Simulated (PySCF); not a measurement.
NMR shielding calculation, with input and output: C$_{5}$H$_{12}$Si

The run: NMR shielding calculation of C$_{5}$H$_{12}$Si, SMILES C=CCCC[SiH3]. Method and program: GIAO PBE0/pcSseg-1 NMR shielding, non-relativistic, gas phase (PySCF 2.14.0).

The geometry comes from this level: GFN2-xTB. Figures and captions count atoms from 1; the log counts them from 0 in places.

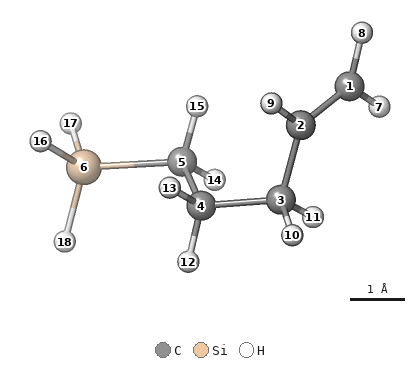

*The input geometry (ball-and-stick view, seen at a tilt; atoms are numbered from 1 in the order of the input).*

## Input file
```
{"job": {"xc": "PBE0", "basis": "pcSseg-1", "kind": "nmr", "pop": true}, "charge": 0, "multiplicity": 1}
C      2.776723     0.602250     0.116503
C      1.964707    -0.420962    -0.070404
C      0.932572    -0.504901    -1.148304
C     -0.474811    -0.694575    -0.569226
C     -0.915738     0.504414     0.264644
Si    -2.651223     0.301551     1.010617
H      2.750900     1.469687    -0.523188
H      3.504718     0.619237     0.910051
H      2.009913    -1.279294     0.588774
H      1.164665    -1.357674    -1.794259
H      0.958702     0.400360    -1.758738
H     -1.178589    -0.848517    -1.390605
H     -0.488214    -1.595324     0.049167
H     -0.884925     1.399263    -0.361209
H     -0.185291     0.665075     1.060774
H     -2.679778    -0.879460     1.876779
H     -2.981471     1.494686     1.791860
H     -3.631620     0.130502    -0.064893
```

The first line tells a small driver script what to run in PySCF; the rest is the geometry in Å.

Run as:
```bash
OMP_NUM_THREADS=1 python <driver script> task.json out
```

## What the program printed
```
coarse grid: 14496 points
cycle   1  E = -486.7273990058  dE =  3.372e-01  |g| = 4.073e-01  |ddm| = 3.580e+00
cycle   2  E = -486.7178364357  dE =  9.563e-03  |g| = 4.549e-01  |ddm| = 7.692e-01
cycle   3  E = -486.7728970944  dE = -5.506e-02  |g| = 4.185e-02  |ddm| = 4.422e-01
cycle   4  E = -486.7732048866  dE = -3.078e-04  |g| = 2.362e-02  |ddm| = 5.827e-02
cycle   5  E = -486.7733360938  dE = -1.312e-04  |g| = 7.455e-03  |ddm| = 2.262e-02
cycle   6  E = -486.7733491593  dE = -1.307e-05  |g| = 2.269e-03  |ddm| = 7.441e-03
cycle   7  E = -486.7733504450  dE = -1.286e-06  |g| = 2.494e-04  |ddm| = 2.004e-03
final grid: 132432 points
cycle   8  E = -486.8100467831  dE = -3.843e-05  |g| = 7.865e-03  |ddm| = 2.894e-02
cycle   9  E = -486.8100414689  dE =  5.314e-06  |g| = 9.054e-03  |ddm| = 1.475e-02
cycle  10  E = -486.8100630758  dE = -2.161e-05  |g| = 9.116e-04  |ddm| = 8.339e-03
cycle  11  E = -486.8100632682  dE = -1.923e-07  |g| = 2.935e-04  |ddm| = 9.651e-04
cycle  12  E = -486.8100632881  dE = -1.997e-08  |g| = 8.615e-05  |ddm| = 2.645e-04
cycle  13  E = -486.8100632899  dE = -1.759e-09  |g| = 2.393e-05  |ddm| = 9.017e-05
cycle  14  E = -486.8100632900  dE = -1.420e-10  |g| = 3.402e-06  |ddm| = 2.397e-05
```

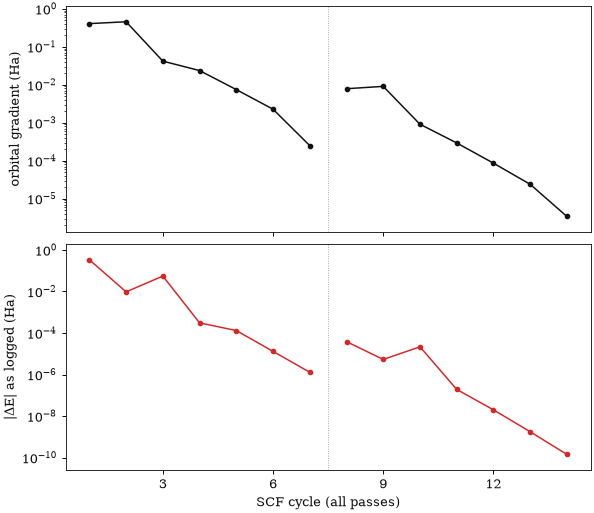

*Convergence of the self-consistent field: orbital gradient and size of the energy change against the SCF cycle. The dotted line marks the change from a coarse to the final integration grid.*

The first 7 cycles use a coarse grid, the final grid takes over at cycle 8, and the field converges after 14 cycles in all.

```
converged SCF energy = -486.8100632900

GIAO shielding tensors (ppm)
atom      isotropic    diamagn.    paramagn.     s11        s22        s33       span
  0 C       63.095     253.581    -190.486    -51.865     84.054    157.096    208.961
  1 C       38.950     257.357    -218.407    -80.484     43.769    153.565    234.049
  2 C      143.781     247.136    -103.356    131.830    145.184    154.328     22.498
  3 C      158.303     250.397     -92.094    150.915    155.640    168.354     17.439
  4 C      176.880     252.989     -76.109    164.420    176.896    189.325     24.905
  5 Si     419.663     879.659    -459.996    390.686    398.118    470.185     79.498
  6 H       26.263      31.470      -5.208     22.563     25.822     30.402      7.839
  7 H       26.320      29.147      -2.827     23.018     25.507     30.436      7.418
  8 H       25.781      32.246      -6.465     23.006     25.688     28.649      5.643
  9 H       28.991      30.068      -1.077     24.534     27.457     34.982     10.448
 10 H       29.875      32.618      -2.743     26.568     29.054     34.004      7.436
 11 H       30.140      32.745      -2.604     24.934     29.843     35.643     10.709
 12 H       30.467      33.553      -3.087     25.573     30.231     35.596     10.024
 13 H       31.480      33.177      -1.696     26.479     30.512     37.450     10.971
 14 H       30.638      33.638      -2.999     24.784     31.352     35.778     10.994
 15 H       28.006      28.997      -0.991     24.603     26.372     33.043      8.440
 16 H       27.785      28.526      -0.740     24.299     25.519     33.538      9.239
 17 H       27.938      28.840      -0.902     24.595     26.155     33.065      8.471
```

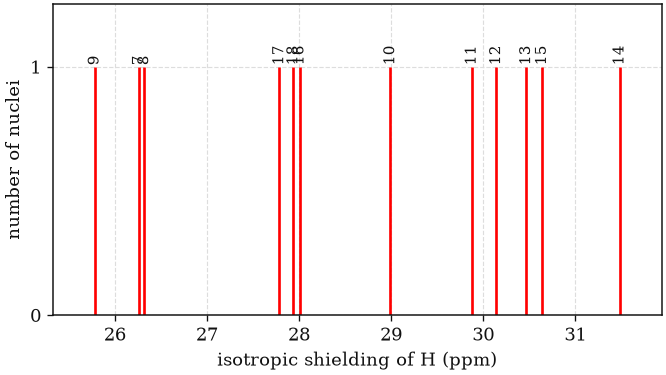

*Isotropic shieldings of the hydrogen nuclei in this fixed geometry, labelled by atom number; shielding grows to the right, so chemical shift grows to the left.*

The least shielded is H9 (25.8 ppm), the most shielded H14 (31.5 ppm).

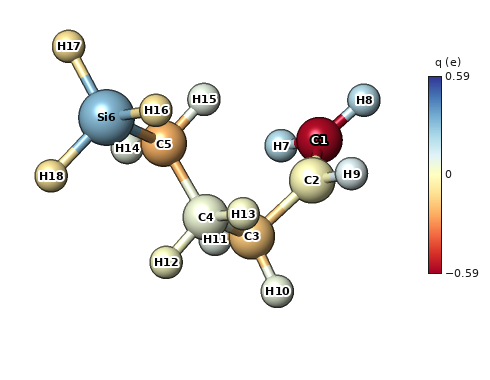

*ESP-fitted charges, as the colour of each atom (ball-and-stick view, seen at a tilt; atoms are numbered from 1 in the order of the input).*

By element: C −0.56 to +0.05, Si +0.31 and H −0.10 to +0.21 e.

## Key numbers

| quantity | value |
| --- | --- |
| outcome | converged |
| total energy | −486.810063 hartree |
| HOMO | −7.47 eV |
| LUMO | 0.37 eV |
| dipole moment | 0.55 D |
| isotropic shielding, C | 39.0 to 176.9 ppm |
| isotropic shielding, Si | 419.7 ppm |
| isotropic shielding, H | 25.8 to 31.5 ppm |
| hardware | 1 CPU thread, shared host |
| wall time | 23 s |
| peak memory | 0.83 GiB |

Hardware: one thread of Arm Neoverse V1. The machine was shared with other jobs.
